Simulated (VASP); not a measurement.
# NiSb (Breithauptite) with LDA + U: from relaxation to properties, part 3 of 13

Wanted: the relaxed cell of NiSb (Breithauptite) and its properties. The start is a cell from a database of measured crystal structures.

VASP 6.6.1, plane waves and PAW; the level of theory is named at each step.

Still holding for the runs below: The k-mesh is coarse for a metal. A U on the itinerant d states of such a compound is hard to justify; it moves the bands at the Fermi level.

So far. Step 2 (Magnetic order: ferromagnetic): The moments fall under 0.1 μB, and the mesh shows no gap. Step 3 (Magnetic order: antiferromagnetic within the cell): The energy lies -0.0 meV an atom from the first pattern, a difference of sampling, since both runs hold the same state. The moments fall under 0.1 μB, and the mesh shows no gap.

## (4) Magnetic order: antiferromagnetic, q = (0, 0, 1/2)

Level of this step: LDA, DFT+U (Ni d 4 eV), spin-polarised from an antiferromagnetic start; plane waves and PAW (Ni, Sb) (VASP).

System of this step: NiSb (Breithauptite). It takes space group P6_3/mmc (No. 194, hexagonal). The conventional cell has a = 3.940 Å, b = 3.940 Å, c = 5.140 Å, α = 90.00°, β = 90.00°, γ = 120.00°. Nearest to Ni lie 2 Ni at 2.57 Å and 6 Sb at 2.61 Å. Sb has 6 Ni at 2.61 Å nearest. Farther neighbours are not listed.

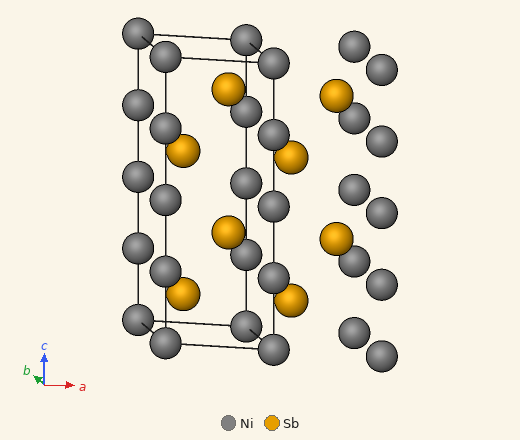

The cell of this step (nickel grey, antimony orange). 2×1×1 cells are drawn. Some periodic images of atoms are drawn too.

Next, a pattern with opposite moments, which needs a doubled cell; q is given in the reciprocal vectors of the primitive cell.

Contents of INCAR:

```
SYSTEM = NiSb
PREC = Accurate
ENCUT = 400
EDIFF = 1E-06
NELM = 100
ISMEAR = 0
SIGMA = 0.05
LREAL = .FALSE.
ALGO = Normal
GGA = CA
NBANDS = 42
ISPIN = 2
MAGMOM = 1 -1 1 -1 0 0 0 0
LDAU = .TRUE.
LDAUTYPE = 2
LDAUL = 2 -1
LDAUU = 4 0
LDAUJ = 0 0
LDAUPRINT = 1
LASPH = .TRUE.
LMAXMIX = 4
LORBIT = 11
LWAVE = .FALSE.
LCHARG = .FALSE.
KPAR = 8
ISIF = 2
```

Contents of POSCAR:

```
NiSb
1.0
    3.9400000000      0.0000000000      0.0000000000
   -1.9700000000      3.4121400909      0.0000000000
    0.0000000000      0.0000000000     10.2800000000
Ni Sb
4 4
Direct
    0.0000000000      0.0000000000      0.0000000000
    0.0000000000      0.0000000000      0.5000000000
    0.0000000000      0.0000000000      0.2500000000
    0.0000000000      0.0000000000      0.7500000000
    0.3333333333      0.6666666667      0.1250000000
    0.3333333333      0.6666666667      0.6250000000
    0.6666666667      0.3333333333      0.3750000000
    0.6666666667      0.3333333333      0.8750000000
```

Contents of KPOINTS:

```
Automatic mesh
0
Gamma
7 7 3
0 0 0
```

PAW data sets: Ni and Sb (LDA family, release 64).

Run with:

```bash
$ mpirun -np 8 vasp_std
```

The log of the run:

```text
[banner, memory and clock lines left out]
running    8 mpi-ranks, on    1 nodes
 distrk:  each k-point on    1 cores,    8 groups
 distr:  one band on    1 cores,    1 groups

 POSCAR found type information on POSCAR NiSb
 POSCAR found :  2 types and       8 ions
 [... a notice as in an earlier step ...]

 LDA part: xc-table for (Slater(with rela. corr.)+CA(PZ))
 , standard interpolation
 POSCAR, INCAR and KPOINTS ok, starting setup
 FFT: planning ... GRIDC
 FFT: planning ... GRID_SOFT
 FFT: planning ... GRID
 WAVECAR not read
 entering main loop
       N       E                     dE             d eps       ncg     rms          rms(c)
DAV:   1     0.374074962544E+03    0.37407E+03   -0.20265E+04  2688   0.122E+03
DAV:   2    -0.872729564788E+01   -0.38280E+03   -0.36856E+03  2736   0.302E+02
DAV:   3    -0.384896497127E+02   -0.29762E+02   -0.28825E+02  3108   0.109E+02
DAV:   4    -0.392695118860E+02   -0.77986E+00   -0.77633E+00  3084   0.167E+01
DAV:   5    -0.392918922903E+02   -0.22380E-01   -0.22376E-01  3698   0.277E+00    0.153E+01
DAV:   6    -0.402940053622E+02   -0.10021E+01   -0.14723E+01  2952   0.519E+01    0.113E+01
DAV:   7    -0.388327041895E+02    0.14613E+01   -0.82442E+00  3124   0.458E+01    0.694E+00
DAV:   8    -0.386567232997E+02    0.17598E+00   -0.15202E+00  3572   0.118E+01    0.195E+00
DAV:   9    -0.386822601418E+02   -0.25537E-01   -0.33311E-01  3212   0.675E+00    0.762E-01
DAV:  10    -0.386946026577E+02   -0.12343E-01   -0.44859E-02  3390   0.283E+00    0.406E-01
DAV:  11    -0.386974303940E+02   -0.28277E-02   -0.56361E-03  3332   0.629E-01    0.213E-01
DAV:  12    -0.386975009617E+02   -0.70568E-04   -0.15811E-03  3194   0.438E-01    0.960E-02
DAV:  13    -0.386975530684E+02   -0.52107E-04   -0.15491E-04  3242   0.105E-01    0.656E-02
DAV:  14    -0.386975537832E+02   -0.71474E-06   -0.36861E-05  3072   0.689E-02    0.480E-02
DAV:  15    -0.386975625310E+02   -0.87478E-05   -0.15770E-05  3842   0.438E-02    0.199E-02
DAV:  16    -0.386975629369E+02   -0.40592E-06   -0.59449E-06  2512   0.230E-02
   1 F= -.38697563E+02 E0= -.38695178E+02  d E =-.476982E-02  mag=    -0.0000
```

Wall time 17 s (8 MPI ranks of AMD EPYC 9R45, shared host); peak memory 1.9 GiB; 2 min of CPU time.

From OUTCAR (step 4):

```text
  LATTYP: Found a hexagonal cell.
 ALAT       =     3.9400000000
 C/A-ratio  =     2.6091370558

 Found     16 irreducible k-points:

   k-points           NKPTS =     16   k-points in BZ     NKDIM =     16   number of bands    NBANDS=     42

   dimension x,y,z NGX =    28 NGY =   28 NGZ =   70
   dimension x,y,z NGXF=    56 NGYF=   56 NGZF=  140

   ENCUT  =  400.0 eV  29.40 Ry    5.42 a.u.   6.43  6.43 16.76*2*pi/ulx,y,z

   NELECT =      60.0000    total number of electrons

atom =   1  type =  1  l = 2

 onsite density matrix

spin component  1

  0.8701  0.0000  0.0000  0.0483 -0.0000
  0.0000  0.8656 -0.0000 -0.0000  0.0483
  0.0000 -0.0000  0.8855  0.0000 -0.0000
  0.0483 -0.0000  0.0000  0.8656 -0.0000
 -0.0000  0.0483 -0.0000 -0.0000  0.8701

spin component  2

  0.8701  0.0000  0.0000  0.0484 -0.0000
  0.0000  0.8656 -0.0000 -0.0000  0.0484
  0.0000 -0.0000  0.8855  0.0000 -0.0000
  0.0484 -0.0000  0.0000  0.8656 -0.0000
 -0.0000  0.0484 -0.0000 -0.0000  0.8701

 occupancies and eigenvectors

  o =  0.8194  v =  0.0000  0.0000  0.0000  0.0000  0.0000  0.0000 -0.7234  0.0000 -0.0000  0.6904      0.0000  0.0000  0.0000  0.0000  0.0000  0.0000  0.0000  0.0000  0.0000  0.0000
  o =  0.8194  v =  0.0000  0.0000  0.0000  0.0000  0.0000  0.6904  0.0000 -0.0000 -0.7234 -0.0000      0.0000  0.0000  0.0000  0.0000  0.0000  0.0000  0.0000  0.0000  0.0000  0.0000
  o =  0.8194  v =  0.0000 -0.7234  0.0000 -0.0000  0.6905  0.0000  0.0000  0.0000  0.0000  0.0000      0.0000  0.0000  0.0000  0.0000  0.0000  0.0000  0.0000  0.0000  0.0000  0.0000
  o =  0.8194  v =  0.6905  0.0000 -0.0000 -0.7234 -0.0000  0.0000  0.0000  0.0000  0.0000  0.0000      0.0000  0.0000  0.0000  0.0000  0.0000  0.0000  0.0000  0.0000  0.0000  0.0000
  o =  0.8855  v =  0.0000  0.0000  0.0000  0.0000  0.0000  0.0000 -0.0000 -1.0000  0.0000 -0.0000      0.0000  0.0000  0.0000  0.0000  0.0000  0.0000  0.0000  0.0000  0.0000  0.0000
  o =  0.8855  v =  0.0000 -0.0000 -1.0000  0.0000 -0.0000  0.0000  0.0000  0.0000  0.0000  0.0000      0.0000  0.0000  0.0000  0.0000  0.0000  0.0000  0.0000  0.0000  0.0000  0.0000
  o =  0.9162  v = -0.0000 -0.6905  0.0000 -0.0000 -0.7234  0.0000  0.0000  0.0000  0.0000  0.0000      0.0000  0.0000  0.0000  0.0000  0.0000  0.0000  0.0000  0.0000  0.0000  0.0000
  o =  0.9162  v =  0.7234 -0.0000  0.0000  0.6905 -0.0000  0.0000  0.0000  0.0000  0.0000  0.0000      0.0000  0.0000  0.0000  0.0000  0.0000  0.0000  0.0000  0.0000  0.0000  0.0000
  o =  0.9162  v =  0.0000  0.0000  0.0000  0.0000  0.0000 -0.0000 -0.6904  0.0000 -0.0000 -0.7234      0.0000  0.0000  0.0000  0.0000  0.0000  0.0000  0.0000  0.0000  0.0000  0.0000
  o =  0.9162  v =  0.0000  0.0000  0.0000  0.0000  0.0000  0.7234 -0.0000  0.0000  0.6904 -0.0000      0.0000  0.0000  0.0000  0.0000  0.0000  0.0000  0.0000  0.0000  0.0000  0.0000

atom =   2  type =  1  l = 2

 onsite density matrix

spin component  1

  0.8701 -0.0000  0.0000  0.0484 -0.0000
 -0.0000  0.8656 -0.0000 -0.0000  0.0484
  0.0000 -0.0000  0.8855  0.0000 -0.0000
  0.0484 -0.0000  0.0000  0.8656 -0.0000
 -0.0000  0.0484 -0.0000 -0.0000  0.8701

spin component  2

  0.8701 -0.0000  0.0000  0.0483 -0.0000
 -0.0000  0.8656 -0.0000 -0.0000  0.0483
  0.0000 -0.0000  0.8855  0.0000 -0.0000
  0.0483 -0.0000  0.0000  0.8656 -0.0000
 -0.0000  0.0483 -0.0000 -0.0000  0.8701

 occupancies and eigenvectors

  o =  0.8194  v =  0.0000  0.7234 -0.0000 -0.0000 -0.6904  0.0000  0.0000  0.0000  0.0000  0.0000      0.0000  0.0000  0.0000  0.0000  0.0000  0.0000  0.0000  0.0000  0.0000  0.0000
  o =  0.8194  v =  0.6904  0.0000 -0.0000 -0.7234  0.0000  0.0000  0.0000  0.0000  0.0000  0.0000      0.0000  0.0000  0.0000  0.0000  0.0000  0.0000  0.0000  0.0000  0.0000  0.0000
  o =  0.8194  v =  0.0000  0.0000  0.0000  0.0000  0.0000 -0.0000 -0.7234  0.0000  0.0000  0.6905      0.0000  0.0000  0.0000  0.0000  0.0000  0.0000  0.0000  0.0000  0.0000  0.0000
  o =  0.8194  v =  0.0000  0.0000  0.0000  0.0000  0.0000 -0.6905  0.0000 -0.0000  0.7234 -0.0000      0.0000  0.0000  0.0000  0.0000  0.0000  0.0000  0.0000  0.0000  0.0000  0.0000
  o =  0.8855  v =  0.0000  0.0000  1.0000 -0.0000  0.0000  0.0000  0.0000  0.0000  0.0000  0.0000      0.0000  0.0000  0.0000  0.0000  0.0000  0.0000  0.0000  0.0000  0.0000  0.0000
  o =  0.8855  v =  0.0000  0.0000  0.0000  0.0000  0.0000 -0.0000  0.0000  1.0000 -0.0000  0.0000      0.0000  0.0000  0.0000  0.0000  0.0000  0.0000  0.0000  0.0000  0.0000  0.0000
  o =  0.9162  v =  0.0000  0.0000  0.0000  0.0000  0.0000  0.0000 -0.6905  0.0000  0.0000 -0.7234      0.0000  0.0000  0.0000  0.0000  0.0000  0.0000  0.0000  0.0000  0.0000  0.0000
  o =  0.9162  v =  0.0000  0.0000  0.0000  0.0000  0.0000  0.7234  0.0000 -0.0000  0.6905  0.0000      0.0000  0.0000  0.0000  0.0000  0.0000  0.0000  0.0000  0.0000  0.0000  0.0000
  o =  0.9162  v =  0.0000  0.6904 -0.0000  0.0000  0.7234  0.0000  0.0000  0.0000  0.0000  0.0000      0.0000  0.0000  0.0000  0.0000  0.0000  0.0000  0.0000  0.0000  0.0000  0.0000
  o =  0.9162  v = -0.7234  0.0000 -0.0000 -0.6904  0.0000  0.0000  0.0000  0.0000  0.0000  0.0000      0.0000  0.0000  0.0000  0.0000  0.0000  0.0000  0.0000  0.0000  0.0000  0.0000

atom =   3  type =  1  l = 2

 onsite density matrix

spin component  1

  0.8701  0.0000  0.0000 -0.0483 -0.0000
[...]
o =  0.8194  v =  0.0000  0.0000  0.0000  0.0000  0.0000 -0.0000  0.7234  0.0000 -0.0000  0.6905      0.0000  0.0000  0.0000  0.0000  0.0000  0.0000  0.0000  0.0000  0.0000  0.0000
  o =  0.8194  v =  0.0000  0.0000  0.0000  0.0000  0.0000 -0.6905 -0.0000 -0.0000 -0.7234 -0.0000      0.0000  0.0000  0.0000  0.0000  0.0000  0.0000  0.0000  0.0000  0.0000  0.0000
  o =  0.8855  v =  0.0000 -0.0000  1.0000  0.0000  0.0000  0.0000  0.0000  0.0000  0.0000  0.0000      0.0000  0.0000  0.0000  0.0000  0.0000  0.0000  0.0000  0.0000  0.0000  0.0000
  o =  0.8855  v =  0.0000  0.0000  0.0000  0.0000  0.0000  0.0000  0.0000 -1.0000 -0.0000 -0.0000      0.0000  0.0000  0.0000  0.0000  0.0000  0.0000  0.0000  0.0000  0.0000  0.0000
  o =  0.9162  v =  0.0000  0.0000  0.0000  0.0000  0.0000 -0.0000 -0.6905 -0.0000  0.0000  0.7234      0.0000  0.0000  0.0000  0.0000  0.0000  0.0000  0.0000  0.0000  0.0000  0.0000
  o =  0.9162  v =  0.0000  0.0000  0.0000  0.0000  0.0000  0.7234 -0.0000 -0.0000 -0.6905  0.0000      0.0000  0.0000  0.0000  0.0000  0.0000  0.0000  0.0000  0.0000  0.0000  0.0000
  o =  0.9162  v =  0.0000  0.6904  0.0000  0.0000 -0.7234  0.0000  0.0000  0.0000  0.0000  0.0000      0.0000  0.0000  0.0000  0.0000  0.0000  0.0000  0.0000  0.0000  0.0000  0.0000
  o =  0.9162  v = -0.7234  0.0000 -0.0000  0.6904  0.0000  0.0000  0.0000  0.0000  0.0000  0.0000      0.0000  0.0000  0.0000  0.0000  0.0000  0.0000  0.0000  0.0000  0.0000  0.0000

 E-fermi :   9.4963

 spin component 1
 k-point     1 :       0.0000    0.0000    0.0000
  band No.  band energies     occupation
    ...
     21       7.0206      1.00000
     22       7.0206      1.00000
     23       7.8003      1.00000
     24       7.8003      1.00000
     25       9.1442      1.00000
     26       9.7564      0.00000
     27       9.7564      0.00000
     28      10.3403      0.00000
     29      10.3403      0.00000
     30      11.6371      0.00000
    ...

 k-point     2 :       0.1429    0.0000    0.0000
  band No.  band energies     occupation
    ...
     23       7.7718      1.00000
     24       7.8002      1.00000
     25       8.7364      1.00000
     26       9.0654      1.00000
     27       9.4787      0.69090
     28       9.5883      0.00464
     29       9.5883      0.00464
     30      10.8300      0.00000
     31      10.8300      0.00000
     32      11.1189      0.00000
    ...

 k-point     3 :       0.2857    0.0000    0.0000
  band No.  band energies     occupation
    ...
     25       7.7998      1.00000
     26       8.2844      1.00000
     27       8.3656      1.00000
     28       8.3656      1.00000
     29       8.7412      1.00000
     30      10.0772      0.00000
     31      10.3144      0.00000
     32      10.3144      0.00000
     33      10.9331      0.00000
     34      10.9331      0.00000
    ...

 k-point     4 :       0.4286   -0.0000    0.0000
  band No.  band energies     occupation
    ...
     26       7.4890      1.00000
     27       7.6833      1.00000
     28       7.7999      1.00000
     29       7.9168      1.00000
     30       9.1476      1.00000
     31       9.8148      0.00000
     32       9.8148      0.00000
     33      10.6967      0.00000
     34      11.1888      0.00000
     35      11.1888      0.00000
    ...

  Total       -8.7602573     -8.7602573     -8.6735303      0.0000000      0.0000000      0.0000000
  in kB     -101.5573256   -101.5573256   -100.5519027      0.0000000      0.0000000      0.0000000
  external PRESSURE =    -101.2221847 kB  Pullay stress =       0.0000000 kB

  energy-cutoff  :      400.00
  volume of cell :      138.20
      direct lattice vectors                 reciprocal lattice vectors
     3.940000000  0.000000000  0.000000000     0.253807107  0.146535601  0.000000000
    -1.970000000  3.412140091  0.000000000     0.000000000  0.293071203  0.000000000
     0.000000000  0.000000000 10.280000000     0.000000000  0.000000000  0.097276265

 POSITION                                       TOTAL-FORCE (eV/Angst)
 -----------------------------------------------------------------------------------
      0.00000      0.00000      0.00000        -0.000000      0.000000     -0.000001
      0.00000      0.00000      5.14000        -0.000000      0.000000     -0.000001
      0.00000      0.00000      2.57000        -0.000000      0.000000      0.000001
      0.00000      0.00000      7.71000        -0.000000      0.000000      0.000001
     -0.00000      2.27476      1.28500         0.000000     -0.000000      0.000000
     -0.00000      2.27476      6.42500         0.000000      0.000000      0.000000
      1.97000      1.13738      3.85500         0.000000     -0.000000      0.000000
      1.97000      1.13738      8.99500         0.000000     -0.000000     -0.000000
 -----------------------------------------------------------------------------------
    total drift:                                0.000000     -0.000000      0.000000

  FREE ENERGIE OF THE ION-ELECTRON SYSTEM (eV)
  ---------------------------------------------------
  free  energy   TOTEN  =       -38.6975629369 eV

  energy  without entropy=      -38.6927931206  energy(sigma->0) =      -38.69517803

 total charge
# of ion       s       p       d       tot
------------------------------------------
    1        0.427   0.446   8.680   9.553
    2        0.427   0.446   8.680   9.553
    3        0.427   0.446   8.680   9.553
    4        0.427   0.446   8.680   9.553
    5        1.149   1.206   0.072   2.426
    6        1.149   1.206   0.072   2.426
    7        1.149   1.206   0.072   2.426
    8        1.149   1.206   0.072   2.426
--------------------------------------------------
tot          6.302   6.607  35.009  47.917

 magnetization (x)
# of ion       s       p       d       tot
------------------------------------------
    1        0.000   0.000   0.000   0.000
    2       -0.000  -0.000  -0.000  -0.000
    3        0.000   0.000   0.000   0.000
    4       -0.000  -0.000  -0.000  -0.000
    5       -0.000  -0.000  -0.000  -0.000
    6        0.000   0.000   0.000   0.000
    7        0.000   0.000   0.000   0.000
    8        0.000   0.000   0.000   0.000
--------------------------------------------------
tot          0.000   0.000   0.000   0.000

[... 2 parts as in an earlier step ...]

[... 6 further parts left out ...]
```

At this level the cell is under a tension of 10.1 GPa, so at these settings it is away from equilibrium.

This step gave:

```
electronic steps        : 16
electrons               : 60
bands                   : 42
irreducible k points    : 16
symmetry operations     : 12
free energy (TOTEN)     : -38.70 eV
energy at zero smearing : -38.70 eV
Fermi energy            : 9.496 eV
pressure                : -10.12 GPa
```

The spin moment in the PAW sphere vanishes on all atoms.

The energy lies +5.2 meV an atom from the first pattern, a difference of sampling, since both runs hold the same state. The moments fall under 0.1 μB, and the mesh shows no gap.

[end of part 3 of 13]

[Lines on the potential files, build, host, timing and source positions are cut from VASP's logs without a mark.]

[Logs are printed without paths, hosts, clocks, repeated set-up lines and the standing remarks that a program may print on its own settings, such as how far it seeks lower states.]

[Hosts, paths, dates, database ids (printed as entryN), source tags and the programs' standing remarks are cut or masked in the printed files.]

[A measured line is paired with the nearest computed mode of its activity, which favours agreement.]

[In band tables of VASP the shares of atoms and orbitals are scaled to a sum of 1 inside the atoms' spheres.]
